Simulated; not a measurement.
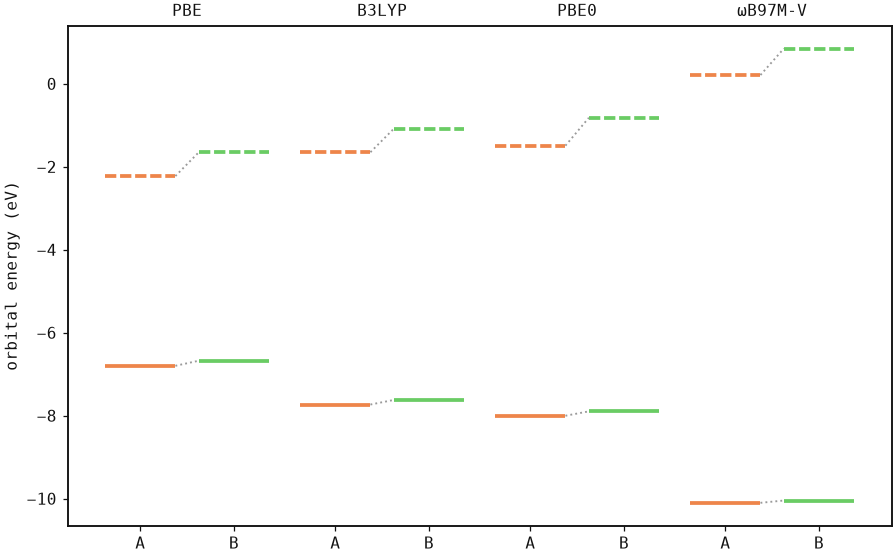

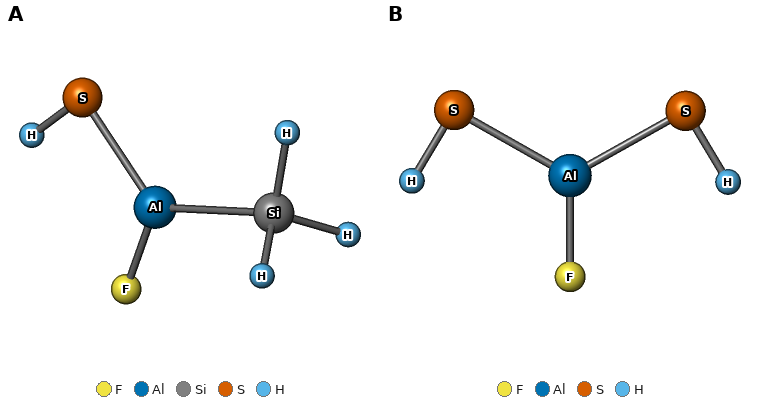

One change: A, AlSiH₄SF (SMILES [F][Al]([SiH3])[SH]), becomes B, AlH₂S₂F (SMILES [F][Al]([SH])[SH]). SiH₃ on Al is replaced by SH. HOMO (solid) and LUMO (dashed) computed in def2-TZVPP at PBE0-D4/def2-TZVP geometries, both minima by their frequencies, gas phase. Empty levels above zero depend strongly on the basis.

### What does the change do to HOMO and LUMO?

PBE: the HOMO rises by 0.12 eV, the LUMO rises by 0.57 eV, and the separation goes from 4.57 to 5.03 eV. B3LYP: the HOMO rises by 0.11 eV, the LUMO rises by 0.57 eV, and the separation goes from 6.08 to 6.54 eV. PBE0: the HOMO rises by 0.11 eV, the LUMO rises by 0.67 eV, and the separation goes from 6.51 to 7.08 eV. ωB97M-V: the HOMO rises by 0.06 eV, the LUMO rises by 0.64 eV, and the separation goes from 10.31 to 10.89 eV.

### Do the functionals agree on the effect?

They agree on the direction for both levels; the HOMO shift lies between 0.06 and 0.12 eV and the LUMO shift between 0.57 and 0.67 eV, while the separations themselves differ by up to 5.9 eV between functionals.
